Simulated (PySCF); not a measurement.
# C3H5F3Ge: a tour of settings, part 2 of 2

PySCF 2.14.0. Atoms count from 0.

## Step 4: Indirect couplings: WP04/ANO-RCC-VDZP

The job: settings as JSON, then the geometry in Å.

```
{"job": {"kind": "j", "xc": "WP04", "basis": "ANO-RCC-VDZP", "grid": 3}, "charge": 0, "multiplicity": 1}
C      1.799598    -0.690470     0.470740
C      1.418549     0.541469     0.167710
Ge    -0.421258     1.070268    -0.200413
C     -1.586579    -0.559942    -0.259578
F     -2.875436    -0.248725    -0.485332
F     -1.226747    -1.416999    -1.233557
F     -1.563207    -1.263958     0.888084
H      2.832512    -0.936457     0.663747
H      1.100060    -1.508984     0.539999
H      2.156647     1.331379     0.111326
H     -1.034313     1.952398     0.848533
H     -0.598628     1.729334    -1.537285
```

Level: WP04/ANO-RCC-VDZP indirect spin-spin coupling, non-relativistic, gas phase.

ANO-RCC is contracted for a relativistic Hamiltonian, so without one its core functions misfit and properties at heavier nuclei are off.

Log:

```text
coarse grid: 51216 points
cycle   1  E = -2499.7688967411  dE =  9.074e-01  |g| = 1.233e+00  |ddm| = 4.620e+00
cycle   2  E = -2499.2544028675  dE =  5.145e-01  |g| = 2.143e+00  |ddm| = 2.222e+00
cycle   3  E = -2500.0510059045  dE = -7.966e-01  |g| = 1.284e-01  |ddm| = 1.445e+00
cycle   4  E = -2500.0540987654  dE = -3.093e-03  |g| = 5.715e-02  |ddm| = 1.825e-01
cycle   5  E = -2500.0548971289  dE = -7.984e-04  |g| = 1.163e-02  |ddm| = 7.376e-02
cycle   6  E = -2500.0549236095  dE = -2.648e-05  |g| = 3.701e-03  |ddm| = 1.432e-02
cycle   7  E = -2500.0549253526  dE = -1.743e-06  |g| = 1.120e-03  |ddm| = 3.575e-03
final grid: 154824 points
cycle   8  E = -2500.0550734453  dE =  1.167e-06  |g| = 2.400e-03  |ddm| = 3.614e-03
cycle   9  E = -2500.0550676569  dE =  5.788e-06  |g| = 5.222e-03  |ddm| = 7.528e-03
cycle  10  E = -2500.0550749780  dE = -7.321e-06  |g| = 1.803e-04  |ddm| = 5.223e-03
cycle  11  E = -2500.0550749850  dE = -6.979e-09  |g| = 2.690e-05  |ddm| = 1.854e-04
cycle  12  E = -2500.0550749851  dE = -1.241e-10  |g| = 5.835e-06  |ddm| = 2.543e-05
converged SCF energy = -2500.0550749851

Indirect spin-spin couplings (Hz)
  i      j    bonds     total        FC       PSO       DSO        SD
  0 C    1 C    1    227.242   237.189   -10.164     0.217         -
  0 C    3 C    3     -0.034    -0.031    -0.053     0.050         -
  0 C    4 F    4     -0.737    -0.582     0.098    -0.305     0.053
  0 C    5 F    4      0.553     0.530    -0.046     0.126    -0.057
  0 C    6 F    4      1.666     1.702    -0.139     0.162    -0.059
  0 C    7 H    1    145.711   144.864     0.206     0.640         -
  0 C    8 H    1    155.645   154.761     0.096     0.788         -
  0 C    9 H    2     -6.514    -4.642    -1.472    -0.400         -
  0 C   10 H    3      5.767     6.196     0.118    -0.547         -
  0 C   11 H    3      6.441     6.901     0.148    -0.608         -
  1 C    3 C    2      5.341     5.413    -0.064    -0.008         -
  1 C    4 F    3     11.495    11.629     0.136    -0.491     0.221
  1 C    5 F    3     -0.552    -0.374    -0.097    -0.013    -0.067
  1 C    6 F    3     -0.873    -0.615    -0.207    -0.012    -0.039
  1 C    7 H    2     -4.310    -2.560    -1.370    -0.379         -
  1 C    8 H    2     -4.379    -2.764    -1.368    -0.248         -
  1 C    9 H    1    151.521   150.177     0.210     1.134         -
  1 C   10 H    2      7.693     8.304     0.058    -0.669         -
  1 C   11 H    2      8.505     9.108     0.040    -0.643         -
  3 C    4 F    1   -257.311  -226.235   -40.789     1.682     8.031
  3 C    5 F    1   -252.917  -223.010   -39.912     1.697     8.308
  3 C    6 F    1   -252.189  -222.840   -39.417     1.699     8.368
  3 C    7 H    4     -0.305    -0.255     0.125    -0.174         -
  3 C    8 H    4      0.494     0.242    -0.305     0.556         -
  3 C    9 H    3      8.345     8.649     0.150    -0.455         -
  3 C   10 H    2      8.176     8.417    -0.101    -0.141         -
  3 C   11 H    2      7.371     7.614    -0.100    -0.143         -
  4 F    5 F    2    272.584   214.194     0.247     0.181    57.963
  4 F    6 F    2    277.319   217.980     0.846     0.188    58.305
  4 F    7 H    5      1.255     1.733     0.811    -1.303     0.013
  4 F    8 H    5      0.662     1.176     0.362    -0.897     0.020
  4 F    9 H    4      6.011     6.701     0.900    -1.855     0.266
  4 F   10 H    3     -2.796    -2.801     0.236     0.087    -0.318
  4 F   11 H    3     -2.839    -2.801     0.293    -0.025    -0.306
  5 F    6 F    2    280.610   224.344    -1.691     0.237    57.720
  5 F    7 H    5      0.345     0.398     0.499    -0.543    -0.009
  5 F    8 H    5      2.375     1.475    -0.704     1.629    -0.025
  5 F    9 H    4     -0.296     0.297     0.708    -1.215    -0.085
  5 F   10 H    3     28.754    30.635     0.929    -3.015     0.206
  5 F   11 H    3     -3.712    -3.727     0.357    -0.076    -0.267
  6 F    7 H    5      1.017     1.049     0.491    -0.537     0.013
  6 F    8 H    5      2.923     2.080    -1.439     2.132     0.149
  6 F   10 H    3     -4.035    -4.020     0.426    -0.194    -0.248
  6 F   11 H    3     27.747    29.591     0.956    -3.012     0.212
  7 H    8 H    2     -5.774    -5.462     2.770    -3.083         -
  7 H    9 H    3     15.523    15.544     0.328    -0.349         -
  7 H   10 H    4     -1.560    -0.573     0.819    -1.806         -
  7 H   11 H    4     -0.544     0.486     0.828    -1.858         -
  8 H    9 H    3     22.675    23.725     1.839    -2.889         -
  8 H   10 H    4     -3.217    -1.853     0.498    -1.862         -
  8 H   11 H    4     -3.007    -1.354     0.637    -2.290         -
  9 H   10 H    3     -0.730     0.252     0.471    -1.453         -
  9 H   11 H    3     -0.955    -0.284     0.329    -1.000         -
 10 H   11 H    2      3.988     7.428     0.875    -4.316         -
```

Wall time 56 s (1 thread of Arm Neoverse N1, shared host); peak memory 0.79 GiB.

This basis has no tight s functions, so the Fermi-contact terms are rough.

Beyond four bonds or across contacts, the largest of 1 Hz or more: F6–H8 2.9 Hz, F5–H8 2.4 Hz, F4–H7 1.3 Hz, F6–H7 1.0 Hz.

A choice of the couplings up to four bonds, sorted by the number of bonds, with means over like pairs; isotopes 13C, 19F, 1H:

| pair | bonds | J (Hz) | Fermi contact (Hz) | dihedral (°) |
| --- | --- | --- | --- | --- |
| C3–F4 | 1 | -254.1 | -224.0 | – |
| C0–C1 | 1 | 227.2 | 237.2 | – |
| C0–H8 | 1 | 155.6 | 154.8 | – |
| C1–H9 | 1 | 151.5 | 150.2 | – |
| C0–H7 | 1 | 145.7 | 144.9 | – |
| F4–F5 | 2 | 276.8 | 218.8 | – |
| C1–H10 | 2 | 8.1 | 8.7 | – |
| C3–H10 | 2 | 7.8 | 8.0 | – |
| C0–H9 | 2 | -6.5 | -4.6 | – |
| H7–H8 | 2 | -5.8 | -5.5 | – |
| C1–C3 | 2 | 5.3 | 5.4 | – |
| C1–H8 | 2 | -4.4 | -2.8 | – |
| C1–H7 | 2 | -4.3 | -2.6 | – |
| H10–H11 | 2 | 4.0 | 7.4 | – |
| H8–H9 | 3 | 22.7 | 23.7 | 180 |
| H7–H9 | 3 | 15.5 | 15.5 | 0 |
| C3–H9 | 3 | 8.3 | 8.6 | 173 |
| F4–H10 | 3 | 7.2 | 7.8 | – |
| C0–H10 | 3 | 6.1 | 6.5 | – |
| C1–F4 | 3 | 3.4 | 3.5 | – |
| H8–H10 | 4 | -3.1 | -1.6 | – |
| F4–H9 | 4 | 1.9 | 2.3 | – |
| H7–H10 | 4 | -1.1 | 0.0 | – |

Means hide unlike values in this fixed geometry: F4–H10 from -4.0 to 28.8 Hz; C1–F4 from -0.9 to 11.5 Hz; F4–H9 from -0.3 to 6.0 Hz. They hold only if the pairs exchange fast.

The spin-dipole term was solved for some atoms only; pairs without it lack that part.

The response was solved for the nuclei of C, F, H alone, so couplings that need other nuclei can be missing.

Quadrupole couplings from the field gradients of the same density:

| atom | isotope | eQq/h (MHz) | η |
| --- | --- | --- | --- |
| Ge2 | 73Ge | -47.2 | 0.02 |

Joined with the shifts from before (PBE0/pcSseg-1, unscaled), the couplings predict the line list below for 600 MHz.

¹H NMR δ 6.74 (ddt, J = 15.5, 5.8, 1.1 Hz, 1H), 6.62 (m, 1H), 6.27 (ddq, J = 22.7, 15.5, 1.9 Hz, 1H), 4.47 (qdd, J = 7.2, 3.1, 1.1 Hz, 2H). The letters are first-order; like nuclei with unlike couplings give more lines.

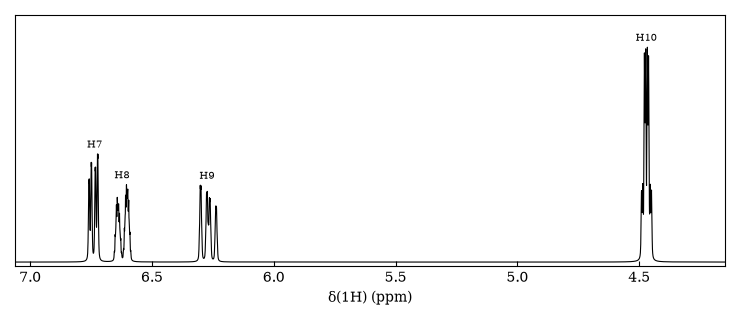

Simulated proton spectrum at 600 MHz, by exact diagonalisation of each spin system; lines 1.2 Hz wide, exchangeable protons uncoupled.

## Step 5: Nuclear shieldings: PBE0/pcSseg-1

Settings changed since step 4:

```diff
@@ -1,2 +1,2 @@
-{"job": {"kind": "j", "xc": "WP04", "basis": "ANO-RCC-VDZP", "grid": 3}, "charge": 0, "multiplicity": 1}
+{"job": {"kind": "nmr", "xc": "PBE0", "basis": "pcSseg-1", "pop": true}, "charge": 0, "multiplicity": 1}
 C      1.799598    -0.690470     0.470740
```

Level: GIAO PBE0/pcSseg-1 NMR shielding, non-relativistic, gas phase.

Log:

```text
coarse grid: 51216 points
cycle   1  E = -2492.7230229421  dE =  1.938e-01  |g| = 1.191e+00  |ddm| = 3.188e+00
cycle   2  E = -2492.5620589520  dE =  1.610e-01  |g| = 1.546e+00  |ddm| = 1.270e+00
cycle   3  E = -2492.8851657807  dE = -3.231e-01  |g| = 1.467e-01  |ddm| = 8.082e-01
cycle   4  E = -2492.8878677691  dE = -2.702e-03  |g| = 6.021e-02  |ddm| = 8.688e-02
cycle   5  E = -2492.8882482725  dE = -3.805e-04  |g| = 6.066e-03  |ddm| = 3.198e-02
cycle   6  E = -2492.8882549699  dE = -6.697e-06  |g| = 1.618e-03  |ddm| = 6.697e-03
final grid: 108336 points
cycle   7  E = -2492.8882680648  dE =  7.442e-07  |g| = 2.385e-03  |ddm| = 3.331e-03
cycle   8  E = -2492.8882653538  dE =  2.711e-06  |g| = 4.053e-03  |ddm| = 4.662e-03
cycle   9  E = -2492.8882694799  dE = -4.126e-06  |g| = 2.687e-04  |ddm| = 2.932e-03
cycle  10  E = -2492.8882694972  dE = -1.730e-08  |g| = 5.320e-05  |ddm| = 2.386e-04
cycle  11  E = -2492.8882694976  dE = -3.693e-10  |g| = 6.436e-06  |ddm| = 2.948e-05
converged SCF energy = -2492.8882694976

GIAO shielding tensors (ppm)
atom      isotropic    diamagn.    paramagn.     s11        s22        s33       span
  0 C       40.598     255.311    -214.713    -85.274     40.902    166.165    251.439
  1 C       53.976     259.494    -205.519    -58.052     50.659    169.320    227.372
  2 Ge    1496.858    2754.184   -1257.326   1423.909   1486.220   1580.446    156.537
  3 C       46.173     246.996    -200.823     40.831     41.989     55.697     14.866
  4 F      234.698     472.231    -237.534    139.561    237.052    327.479    187.918
  5 F      237.089     475.953    -238.864    138.307    246.716    326.244    187.937
  6 F      236.753     476.180    -239.427    136.344    247.868    326.048    189.703
  7 H       24.981      28.700      -3.719     22.093     24.203     28.648      6.555
  8 H       25.093      32.713      -7.620     22.130     23.121     30.029      7.898
  9 H       25.442      30.352      -4.910     23.578     24.939     27.810      4.232
 10 H       27.215      28.103      -0.888     20.908     22.351     38.387     17.479
 11 H       27.276      28.134      -0.858     20.927     22.458     38.442     17.514
```

Run time: 32 s. Hardware: 1 thread of Arm Neoverse N1, shared host; peak memory 0.75 GiB.

This run: δ C0 146.3, C3 140.8, C1 132.9, Ge2 -166, H7 6.74, H8 6.62 ppm.

## Step 6: Excited states and response: OPBE/6-311G**

Settings changed since step 5:

```diff
@@ -1,2 +1,2 @@
-{"job": {"kind": "nmr", "xc": "PBE0", "basis": "pcSseg-1", "pop": true}, "charge": 0, "multiplicity": 1}
+{"job": {"kind": "uv", "xc": "OPBE", "basis": "6-311G**", "nstates": 6, "ntriplets": 2, "tda": true, "scf": {"conv": 1e-11}}, "charge": 0, "multiplicity": 1}
 C      1.799598    -0.690470     0.470740
```

With the program's defaults for keys left out, this is: TDA OPBE/6-311G**, vertical, gas phase, core orbitals frozen in the response.

Log:

```text
final grid: 108336 points
cycle   1  E = -2494.0929384786  dE = -1.116e+00  |g| = 1.892e+00  |ddm| = 2.898e+00
cycle   2  E = -2493.6838837999  dE =  4.091e-01  |g| = 2.091e+00  |ddm| = 1.607e+00
cycle   3  E = -2494.2082064791  dE = -5.243e-01  |g| = 6.549e-01  |ddm| = 1.414e+00
cycle   4  E = -2494.2757356739  dE = -6.753e-02  |g| = 1.752e-01  |ddm| = 4.098e-01
cycle   5  E = -2494.2796994454  dE = -3.964e-03  |g| = 3.603e-02  |ddm| = 9.742e-02
cycle   6  E = -2494.2797378897  dE = -3.844e-05  |g| = 3.021e-02  |ddm| = 4.135e-02
cycle   7  E = -2494.2799813332  dE = -2.434e-04  |g| = 4.496e-03  |ddm| = 2.175e-02
cycle   8  E = -2494.2799868105  dE = -5.477e-06  |g| = 8.923e-04  |ddm| = 4.747e-03
cycle   9  E = -2494.2799869149  dE = -1.044e-07  |g| = 5.316e-04  |ddm| = 8.116e-04
cycle  10  E = -2494.2799869610  dE = -4.611e-08  |g| = 1.019e-04  |ddm| = 3.724e-04
cycle  11  E = -2494.2799869628  dE = -1.769e-09  |g| = 2.779e-05  |ddm| = 9.292e-05
cycle  12  E = -2494.2799869629  dE = -1.723e-10  |g| = 7.623e-06  |ddm| = 3.415e-05
cycle  13  E = -2494.2799869630  dE = -1.046e-11  |g| = 2.340e-06  |ddm| = 9.076e-06
cycle  14  E = -2494.2799869630  dE = -8.640e-12  |g| = 8.627e-07  |ddm| = 2.914e-06
converged SCF energy = -2494.2799869630

Static polarisability (au): isotropic 61.149, principal 47.053 60.089 76.304

Singlet excitations
state   eV       nm        f      main configurations
  1   6.1036    203.1   0.00099   H-1->L 0.96
  2   6.8447    181.1   0.00641   H-2->L 0.95
  3   7.2182    171.8   0.06412   H->L+1 0.63, H->L 0.17, H-3->L 0.16
  4   7.3260    169.2   0.09296   H-3->L 0.43, H->L+1 0.33, H->L 0.17
  5   7.5896    163.4   0.00510   H->L+2 0.97
  6   7.8060    158.8   0.00065   H-4->L 0.97

Triplet excitations (Tamm-Dancoff, eV): 4.4888 5.8942
```

Run time: 46 s. Hardware: 1 thread of Arm Neoverse N1, shared host; peak memory 0.63 GiB.

In short: HOMO -7.08 eV, LUMO -1.40 eV; lowest singlet 6.10 eV.

## Step 7: Comparing the runs: electronic excitations

Excitations and ground-state properties, with basis size and wall time:

| run | lowest singlet (eV) | brightest (eV) | f | gap (eV) | α (Å³) | μ (D) | functions | time |
| --- | --- | --- | --- | --- | --- | --- | --- | --- |
| PBE0/def2-SVPD | 6.80 | 7.32 | 0.330 | 7.68 | 10.18 | 2.72 | 207 | 51 s |
| OPBE/6-311G** | 6.10 | 7.33 | 0.093 | 5.68 | 9.06 | 2.22 | 182 | 46 s |

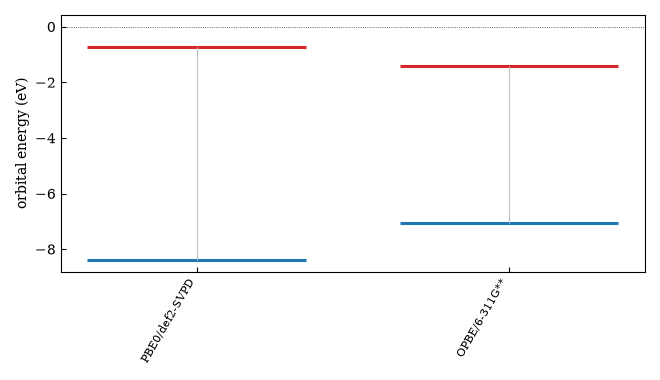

HOMO (blue) and LUMO (red) run by run.

## Step 8: What came out

The summary covers parts 1 to 2.

| quantity | value |
| --- | --- |
| ¹³C shifts against TMS (PBE0/pcSseg-1) | 146.3, 140.8, 132.9 ppm |
| ¹H shifts against TMS (PBE0/pcSseg-1, means over atoms taken as alike) | 6.74, 6.62, 6.27, 4.47 ppm |
| ⁷³Ge shifts against GeMe4 (PBE0/pcSseg-1) | -166 ppm |
| ¹⁹F shifts against CFCl3 (PBE0/pcSseg-1, means over atoms taken as alike) | -65.2 ppm |
| lowest singlet (PBE0/def2-SVPD) | 6.80 eV (182 nm), f = 0.001 |
| brightest single state of those computed | state 2, 7.32 eV, f = 0.330 |
| lowest triplet | 4.33 eV |
| largest coupling of the table (WP04/ANO-RCC-VDZP) | ²J(F,F) F4–F5, 276.8 Hz (mean over like pairs) |
| range of the lowest singlet | 6.10 to 6.80 eV |

**Reading.** Single values in the summary come from the first sound run of each kind (PBE0/pcSseg-1; PBE0/def2-SVPD; WP04/ANO-RCC-VDZP), which need not be the best level. The most deshielded carbon is C0 (terminal =CH2 carbon), at 146.3 ppm: as expected for a trigonal carbon in a double bond. At PBE0/pcSseg-1: Shielding is most anisotropic at C0 (span 251 ppm, paramagnetic term -215 ppm). The first singlet state (HOMO−1→LUMO 0.84, HOMO−2→LUMO 0.14) lies at 6.80 eV and is weak; of the 6 states computed, the strongest absorption comes from state 2 at 7.32 eV. The lowest triplet lies 2.47 eV below the lowest singlet (triplets in Tamm-Dancoff, singlets in full TDDFT). Of the pairs tabulated at WP04/ANO-RCC-VDZP, F4–F5 (mean over like pairs) couples most strongly (276.8 Hz; Fermi contact 218.8 Hz). Couplings across rotatable bonds belong to this one conformer; where others are populated, the observed values are averages. Density functionals describe couplings to fluorine poorly, F–F couplings above all, so those rows are rough. The lowest singlet runs from 6.10 eV (OPBE/6-311G**) to 6.80 eV (PBE0/def2-SVPD), while the orbital gap spans 5.68 to 7.68 eV. Some runs use the Tamm-Dancoff approximation and others full TDDFT, which shifts states apart from functional and basis. The lowest state need not be the same one in every run. Spin-orbit coupling is left out, which matters for shieldings and couplings at and beside the heavy atoms. Couplings from bases without tight functions are rough.
